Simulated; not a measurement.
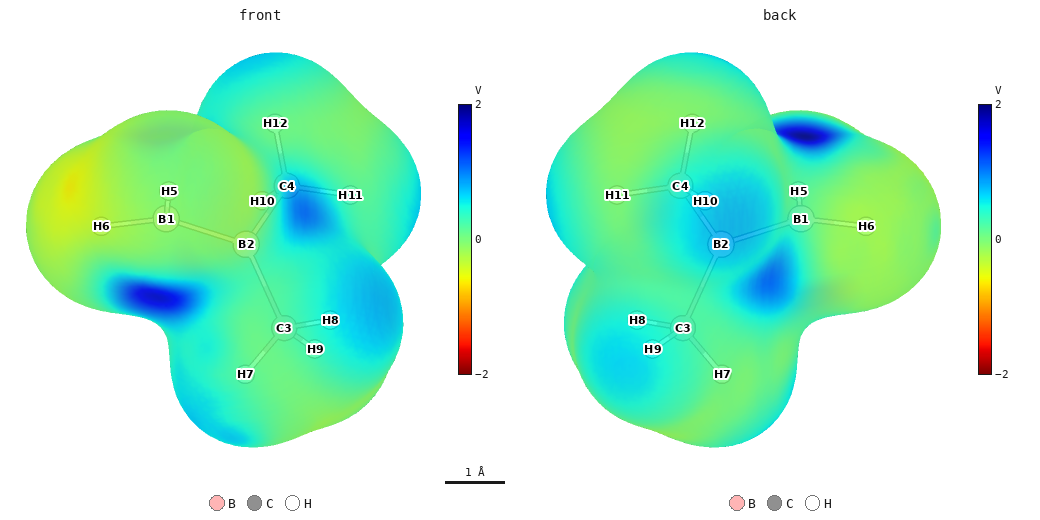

Figure. C2H8B2. The electrostatic potential painted on the density surface at 0.002 e/bohr³, seen from the front and from behind; the colour scale runs from red (negative) to blue (positive).

Geometry: PBE0-D4/def2-TZVP.

Theory: RKS PBE0-D4/def2-TZVPP.

```yaml
atoms:
  - { symbol: B, position_ang: [-1.0355, 1.4392, -0.1103] }
  - { symbol: B, position_ang: [-0.0707, 0.1022, -0.0055] }
  - { symbol: C, position_ang: [0.3809, -0.4654, 1.3914] }
  - { symbol: C, position_ang: [0.4256, -0.6438, -1.2996] }
  - { symbol: H, position_ang: [-0.5898, 2.5551, -0.1072] }
  - { symbol: H, position_ang: [-2.2317, 1.3636, -0.1950] }
  - { symbol: H, position_ang: [-0.2508, -0.2073, 2.2436] }
  - { symbol: H, position_ang: [1.3646, -0.0112, 1.5844] }
  - { symbol: H, position_ang: [0.5457, -1.5472, 1.3776] }
  - { symbol: H, position_ang: [-0.3009, -1.4540, -1.4636] }
  - { symbol: H, position_ang: [1.3956, -1.1317, -1.1632] }
  - { symbol: H, position_ang: [0.4438, -0.0546, -2.2186] }
```

### Where is the surface potential most negative and most positive?

The most negative region (about −0.5 V) lies over H5, the most positive (about +1.6 V) over B1.

Time and hardware: the PBE0-D4/def2-TZVPP single point behind this (12 atoms in its input) took 2.7 s of wall time on 2 threads of Arm Neoverse V2. Command: `dft run in.yaml --threads 2 --pin off --events-out ev --progress --plain --max-ram 4352MiB`. The host was shared, and the program was a development build.
